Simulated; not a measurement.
Nudged elastic band of WHClOF$_{5}$ (part 1 of 2)

WHClOF$_{5}$, multiplicity 2, computed with UKS PBE/def2-SVP.

The run did not end well. It belongs to a series of runs on one base structure; here: band between the two ends.

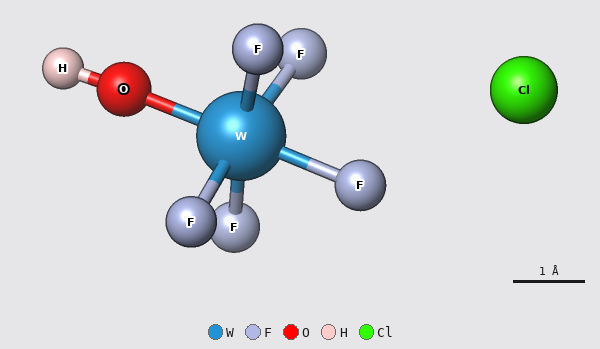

Figure 1. The starting structure (ball-and-stick view, seen at a tilt). Sticks mark near contacts. Bond lengths as drawn: F–W 1.87 to 1.88 Å, H–O 0.97 Å and O–W 1.85 Å.

What the run reported

```tsv
quantity	value
outcome	not converged
highest image above the start (band not converged)	0.003 eV
highest image above the end	0.003 eV
hardware	4 threads of Arm Neoverse V1, 24 GiB of memory available, shared host
wall time	31 min (CPU time 2 h)
peak memory	0.45 GiB
```

The run did not converge: “NEB band did not converge after 29 iterations: max|band force component| = 6.72e-1 eV/Å (threshold 3.0e-2); raise `neb.max_iterations` in a new run, which can start from the last band evaluated (`neb.initial_path`, with `crystal.atoms` and `neb.final_atoms` set to its first and last images), add images, or start from endpoints closer to local minima …” Its last values aren't those of a finished run.

Input
```yaml
crystal:
  periodic: [false, false, false]
  atoms:
    - { symbol: W, position_ang: [-0.074555, -0.023645, 0.005802] }
    - { symbol: F, position_ang: [-0.455815, -0.506142, 1.782757] }
    - { symbol: F, position_ang: [1.739029, -0.085197, 0.459295] }
    - { symbol: F, position_ang: [-0.141548, 1.769183, 0.53072] }
    - { symbol: F, position_ang: [-1.921127, 0.00718, -0.296858] }
    - { symbol: F, position_ang: [-0.043177, -1.857041, -0.376528] }
    - { symbol: O, position_ang: [0.304037, 0.409525, -1.747645] }
    - { symbol: H, position_ang: [0.531726, 0.537837, -2.681759] }
    - { symbol: Cl, position_ang: [0.589232, 0.540701, 4.107115] }
magnetization:
  spin_polarized: true
  initial_magnetization: 1
basis:
  gaussian: { orbitals: def2-SVP }
hamiltonian:
  xc: pbe
neb:
  order_check: false
  images: 9
  f_tol: 0.03
  max_iterations: 29
  final_atoms:
    - { symbol: W, position_ang: [0.06096324, 0.2507665, 0.04018588] }
    - { symbol: F, position_ang: [-0.0696839, 0.58515199, 1.88658429] }
    - { symbol: F, position_ang: [1.91463687, 0.42374245, 0.22506488] }
    - { symbol: F, position_ang: [-0.09968187, 2.10430899, -0.18245468] }
    - { symbol: F, position_ang: [-1.80167711, 0.0773246, 0.02341875] }
    - { symbol: F, position_ang: [0.21176707, -1.57429711, 0.40125819] }
    - { symbol: O, position_ang: [0.18291698, 0.0105757, -1.78556743] }
    - { symbol: H, position_ang: [0.23077544, 0.08566925, -2.75185783] }
    - { symbol: Cl, position_ang: [-0.1022147, -1.17084137, 3.92626696] }
  initial_path:
    images:
      - { positions_ang: [[-0.074555, -0.023645, 0.005802], [-0.455815, -0.506142, 1.782757], [1.739029, -0.085197, 0.459295], [-0.141548, 1.769183, 0.53072], [-1.921127, 0.00718, -0.296858], [-0.043177, -1.857041, -0.376528], [0.304037, 0.409525, -1.747645], [0.531726, 0.537837, -2.681759], [0.589232, 0.540701, 4.107115]] }
      - { positions_ang: [[-0.0593113, -0.0182322, 0.00424845], [-0.36941768, -0.41037313, 1.84573657], [1.76151529, -0.07068227, 0.37148766], [-0.10976282, 1.7859767, 0.42963318], [-1.90652828, 0.00963626, -0.24232436], [-0.03735177, -1.85489551, -0.30706588], [0.24827224, 0.33397906, -1.78643905], [0.53813643, 0.59515652, -2.59753547], [0.46224988, 0.42183557, 4.06515793]] }
      - { positions_ang: [[-0.04406759, -0.01281941, 0.00269489], [-0.28302035, -0.31460425, 1.90871613], [1.78400159, -0.05616754, 0.28368031], [-0.07797764, 1.8027704, 0.32854635], [-1.89192957, 0.01209253, -0.18779073], [-0.03152654, -1.85275002, -0.23760376], [0.19250747, 0.25843311, -1.82523311], [0.54454686, 0.65247605, -2.51331195], [0.33526777, 0.30297014, 4.02320085]] }
      - { positions_ang: [[-0.02882389, -0.00740661, 0.00114134], [-0.19662303, -0.21883538, 1.9716957], [1.80648788, -0.04165282, 0.19587297], [-0.04619246, 1.8195641, 0.22745953], [-1.87733085, 0.01454879, -0.13325709], [-0.02570131, -1.85060453, -0.16814164], [0.13674271, 0.18288717, -1.86402716], [0.55095729, 0.70979557, -2.42908842], [0.20828565, 0.1841047, 3.98124378]] }
      - { positions_ang: [[-0.01358018, -0.00199382, -0.00041221], [-0.1102257, -0.12306651, 2.03467527], [1.82897417, -0.02713809, 0.10806563], [-0.01440729, 1.8363578, 0.1263727], [-1.86273214, 0.01700505, -0.07872345], [-0.01987608, -1.84845904, -0.09867953], [0.08097795, 0.10734122, -1.90282122], [0.55736772, 0.7671151, -2.34486489], [0.08130354, 0.06523927, 3.9392867]] }
      - { positions_ang: [[0.00166352, 0.00341898, -0.00196577], [-0.02382838, -0.02729763, 2.09765483], [1.85146047, -0.01262336, 0.02025828], [0.01737789, 1.8531515, 0.02528588], [-1.84813342, 0.01946132, -0.02418982], [-0.01405085, -1.84631354, -0.02921741], [0.02521318, 0.03179528, -1.94161527], [0.56377816, 0.82443462, -2.26064136], [-0.04567858, -0.05362616, 3.89732963]] }
      - { positions_ang: [[0.01352347, 0.05288848, 0.00646456], [-0.03299948, 0.09519229, 2.05544072], [1.86409575, 0.0746498, 0.0612196], [-0.00603406, 1.903383, -0.01626224], [-1.83884216, 0.03103397, -0.0146681], [0.03111274, -1.79191026, 0.05687771], [0.05675394, 0.02755136, -1.9104057], [0.49717761, 0.67668155, -2.35888466], [-0.0569858, -0.2770692, 3.9031171]] }
      - { positions_ang: [[0.02538341, 0.10235799, 0.01489489], [-0.04217059, 0.21768222, 2.01322662], [1.87673103, 0.16192296, 0.10218092], [-0.02944601, 1.9536145, -0.05781035], [-1.8295509, 0.04260663, -0.00514639], [0.07627632, -1.73750697, 0.14297283], [0.0882947, 0.02330745, -1.87919613], [0.43057707, 0.52892847, -2.45712795], [-0.06829303, -0.50051224, 3.90890456]] }
      - { positions_ang: [[0.03724335, 0.15182749, 0.02332522], [-0.05134169, 0.34017214, 1.97101251], [1.88936631, 0.24919613, 0.14314224], [-0.05285797, 2.00384599, -0.09935846], [-1.82025964, 0.05417928, 0.00437532], [0.12143991, -1.68310368, 0.22906795], [0.11983546, 0.01906353, -1.84798657], [0.36397652, 0.3811754, -2.55537125], [-0.07960025, -0.72395529, 3.91469203]] }
      - { positions_ang: [[0.0491033, 0.201297, 0.03175555], [-0.0605128, 0.46266207, 1.9287984], [1.90200159, 0.33646929, 0.18410356], [-0.07626992, 2.05407749, -0.14090657], [-1.81096838, 0.06575194, 0.01389703], [0.16660349, -1.6287004, 0.31516307], [0.15137622, 0.01481962, -1.816777], [0.29737598, 0.23342232, -2.65361454], [-0.09090748, -0.94739833, 3.92047949]] }
      - { positions_ang: [[0.06096324, 0.2507665, 0.04018588], [-0.0696839, 0.58515199, 1.88658429], [1.91463687, 0.42374245, 0.22506488], [-0.09968187, 2.10430899, -0.18245468], [-1.80167711, 0.0773246, 0.02341875], [0.21176707, -1.57429711, 0.40125819], [0.18291698, 0.0105757, -1.78556743], [0.23077544, 0.08566925, -2.75185783], [-0.1022147, -1.17084137, 3.92626696]] }
```

Launched with:
```bash
dft run input.yaml --threads 4 --pin off --max-ram 5120MiB --backend cpu --events-out ev --progress --plain --runs-dir out
```

What the program printed
```
Engine: dft, aarch64-unknown-linux-gnu
Functional definition: PBE
  parameter kappa = 0.804
  parameter beta = 0.06672455060314922
  exchange = pbe_x(kappa = kappa, mu = beta*pi^2/3)
  correlation = pbe_c(beta = beta)
1443 factors; their error is unknown
mean field evaluation 1: about -29951.1341 eV, gradient 6.9e1 eV
mean field evaluation 2: about -29726.1568 eV, gradient 2.2e2 eV
mean field evaluation 4: about -29965.5305 eV, gradient 2.4e1 eV
mean field evaluation 8: about -29967.5693 eV, gradient 3.1e-1 eV
mean field evaluation 16: about -29967.4836 eV, gradient 6.4e-3 eV
mean field evaluation 32: about -29967.4836 eV, gradient 3.1e-5 eV
mean field evaluation 64: about -29967.3237 eV, gradient 9.0e-2 eV
mean field -29967.48360907 eV, -1101.2847099435 hartree, gradient 3.1e-6 eV, S^2 0.751538; 6 other end points of the search recorded, 0 dependent functions left out
the calculation of the forces begins
reference -29967.48367970 eV, -1101.2847125388 hartree; 43, 42 occupied and 96, 97 virtual orbitals, 1443 factors
1443 factors; their error is unknown
mean field evaluation 96: about -29967.4832 eV, gradient 3.7e-5 eV
mean field evaluation 128: about -29967.3382 eV, gradient 1.2e0 eV
mean field -29967.48321739 eV, -1101.2846955493 hartree, gradient 1.6e-6 eV, S^2 0.751530; 6 other end points of the search recorded, 0 dependent functions left out
[... from here on the field's lines of each further geometry are left out, up to the last ...]
NEB iter   1: max|band force component| = 1.074e1 eV/Å  barrier→ = 1.9075 eV  barrier← = 1.9071 eV  Δτ_max = 0.1997 Å  (2551 SCF iters)
NEB iter   2: max|band force component| = 4.321e0 eV/Å  barrier→ = 1.0181 eV  barrier← = 1.0177 eV  Δτ_max = 0.2000 Å  (425 SCF iters)
NEB iter   3: max|band force component| = 1.647e0 eV/Å  barrier→ = 0.5187 eV  barrier← = 0.5183 eV  Δτ_max = 0.1994 Å  (444 SCF iters)
NEB iter   4: max|band force component| = 1.334e0 eV/Å  barrier→ = 0.2094 eV  barrier← = 0.2091 eV  Δτ_max = 0.1548 Å  (469 SCF iters)
NEB iter   5: max|band force component| = 7.216e-1 eV/Å  barrier→ = 0.1023 eV  barrier← = 0.1019 eV  Δτ_max = 0.1718 Å  (537 SCF iters)
NEB iter   6: max|band force component| = 1.713e0 eV/Å  barrier→ = 0.1167 eV  barrier← = 0.1163 eV  Δτ_max = 0.0936 Å  (657 SCF iters)
NEB iter   7: max|band force component| = 4.597e-1 eV/Å  barrier→ = 0.0426 eV  barrier← = 0.0422 eV  CI = image 4  Δτ_max = 0.1660 Å  (608 SCF iters)
NEB iter   8: max|band force component| = 1.335e-1 eV/Å  barrier→ = 0.0396 eV  barrier← = 0.0392 eV  CI = image 4  Δτ_max = 0.1283 Å  (649 SCF iters)
NEB iter   9: max|band force component| = 1.058e-1 eV/Å  barrier→ = 0.0362 eV  barrier← = 0.0358 eV  CI = image 4  Δτ_max = 0.1470 Å  (658 SCF iters)
NEB iter  10: max|band force component| = 2.496e-1 eV/Å  barrier→ = 0.0321 eV  barrier← = 0.0317 eV  CI = image 4  Δτ_max = 0.0744 Å  (681 SCF iters)
NEB iter  11: max|band force component| = 1.213e-1 eV/Å  barrier→ = 0.0306 eV  barrier← = 0.0302 eV  CI = image 4  Δτ_max = 0.1494 Å  (615 SCF iters)
NEB iter  12: max|band force component| = 5.266e-2 eV/Å  barrier→ = 0.0285 eV  barrier← = 0.0281 eV  CI = image 4  Δτ_max = 0.0777 Å  (617 SCF iters)
NEB iter  13: max|band force component| = 4.272e-2 eV/Å  barrier→ = 0.0265 eV  barrier← = 0.0262 eV  CI = image 4  Δτ_max = 0.1716 Å  (609 SCF iters)
NEB iter  14: max|band force component| = 2.451e-1 eV/Å  barrier→ = 0.0258 eV  barrier← = 0.0254 eV  CI = image 5  Δτ_max = 0.0873 Å  (645 SCF iters)
NEB iter  15: max|band force component| = 4.465e-2 eV/Å  barrier→ = 0.0234 eV  barrier← = 0.0230 eV  CI = image 5  Δτ_max = 0.1252 Å  (607 SCF iters)
NEB iter  16: max|band force component| = 3.520e-2 eV/Å  barrier→ = 0.0229 eV  barrier← = 0.0225 eV  CI = image 5  Δτ_max = 0.1747 Å  (641 SCF iters)
NEB iter  17: max|band force component| = 6.583e-2 eV/Å  barrier→ = 0.0224 eV  barrier← = 0.0220 eV  CI = image 5  Δτ_max = 0.0873 Å  (663 SCF iters)
NEB iter  18: max|band force component| = 4.759e-2 eV/Å  barrier→ = 0.0214 eV  barrier← = 0.0210 eV  CI = image 5  Δτ_max = 0.0875 Å  (637 SCF iters)
NEB iter  19: max|band force component| = 3.596e-2 eV/Å  barrier→ = 0.0199 eV  barrier← = 0.0195 eV  CI = image 5  Δτ_max = 0.0876 Å  (643 SCF iters)
NEB iter  20: max|band force component| = 4.292e-2 eV/Å  barrier→ = 0.0174 eV  barrier← = 0.0170 eV  CI = image 5  Δτ_max = 0.0436 Å  (623 SCF iters)
NEB iter  21: max|band force component| = 3.889e-2 eV/Å  barrier→ = 0.0160 eV  barrier← = 0.0157 eV  CI = image 5  Δτ_max = 0.0436 Å  (672 SCF iters)
NEB iter  22: max|band force component| = 4.537e-2 eV/Å  barrier→ = 0.0147 eV  barrier← = 0.0143 eV  CI = image 5  Δτ_max = 0.0436 Å  (662 SCF iters)
NEB iter  23: max|band force component| = 8.270e-1 eV/Å  barrier→ = 0.0133 eV  barrier← = 0.0129 eV  CI = image 2  Δτ_max = 0.0435 Å  (662 SCF iters)
NEB iter  24: max|band force component| = 1.982e-1 eV/Å  barrier→ = 0.0168 eV  barrier← = 0.0164 eV  CI = image 5  Δτ_max = 0.0874 Å  (646 SCF iters)
NEB iter  25: max|band force component| = 8.187e-1 eV/Å  barrier→ = 0.0117 eV  barrier← = 0.0113 eV  CI = image 2  Δτ_max = 0.1746 Å  (644 SCF iters)
NEB iter  26: max|band force component| = 2.945e-1 eV/Å  barrier→ = 0.0162 eV  barrier← = 0.0158 eV  CI = image 5  Δτ_max = 0.2000 Å  (665 SCF iters)
NEB iter  27: max|band force component| = 8.045e-1 eV/Å  barrier→ = 0.0090 eV  barrier← = 0.0087 eV  CI = image 1  Δτ_max = 0.2000 Å  (634 SCF iters)
NEB iter  28: max|band force component| = 1.582e-1 eV/Å  barrier→ = 0.0119 eV  barrier← = 0.0115 eV  CI = image 5  Δτ_max = 0.2000 Å  (623 SCF iters)
the calculation of the forces begins
reference -29967.48447113 eV, -1101.2847416237 hartree; 43, 42 occupied and 96, 97 virtual orbitals, 1443 factors
these checks for a lower state are left out or cut short: starts, cluster_reference, orbital_swaps, neighbouring_geometries, increment
1443 factors; their error is unknown
mean field evaluation 4608: about -29967.4840 eV, gradient 4.5e-6 eV
mean field -29967.48401943 eV, -1101.2847250237 hartree, gradient 4.5e-6 eV, S^2 0.751530; 0 other end points of the search recorded, 0 dependent functions left out
the calculation of the forces begins
reference -29967.48409024 eV, -1101.2847276261 hartree; 43, 42 occupied and 96, 97 virtual orbitals, 1443 factors
NEB iter  29: max|band force component| = 6.718e-1 eV/Å  barrier→ = 0.0034 eV  barrier← = 0.0030 eV  CI = image 1  Δτ_max = 0.2000 Å  (598 SCF iters)
```

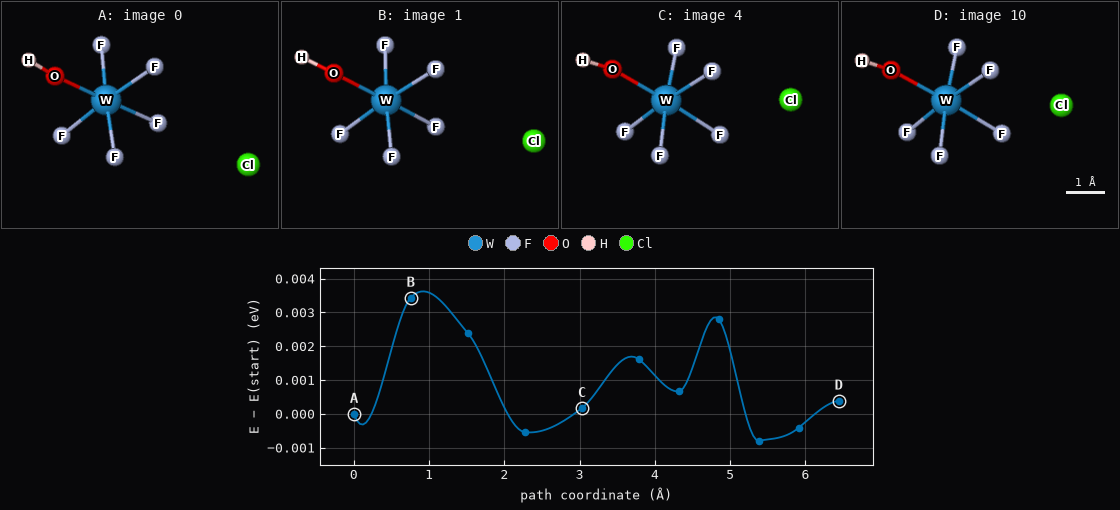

Figure 2. Images of the last band (counted from 0; ball-and-stick, seen at a tilt) above the energy along the path; the line is a cubic interpolation that uses the forces. The highest image is number 1, 0.003 eV above the start and 0.003 eV above the end (the climbing image); start and end have the same energy. The path is 6.44 Å long. The band had not converged after 29 iterations.
